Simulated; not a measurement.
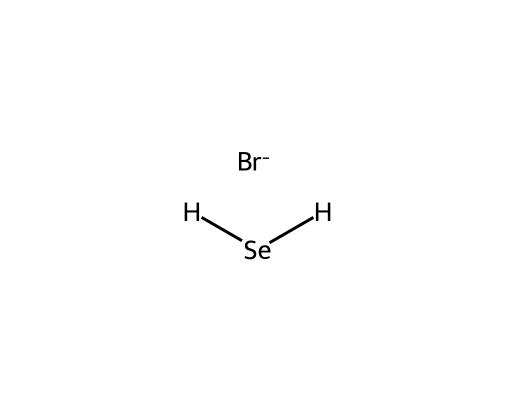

Structural formula above. Charge −1, singlet. The geometry was computed by an optimisation with PBE-D4/def2-SVPD. No frequency run is at hand to confirm it as a minimum.

What does the molecule look like in three dimensions?

Formula BrH2Se(-). Its SMILES string is `[Br-].[SeH2]`. Judged by distances it falls into 2 fragments: Br, H2Se. All atoms lie on one plane. Coordination: 1 Se bent.

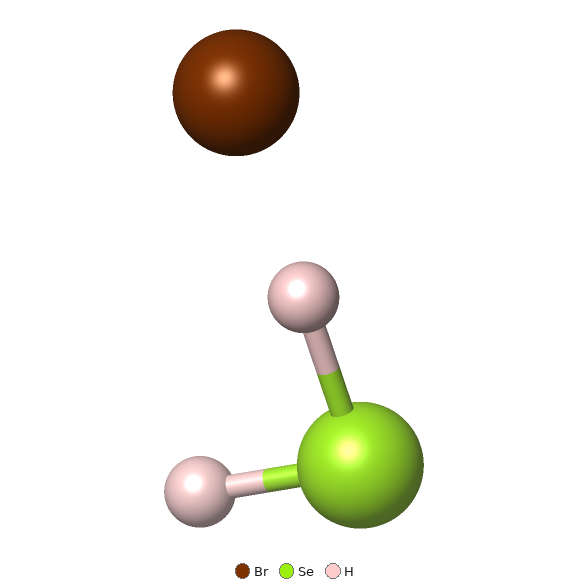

Time and hardware: the calculation behind this (4 atoms in its input) needed 13 s on 2 threads of Arm Neoverse V1. The host was shared, and the program was a development build.
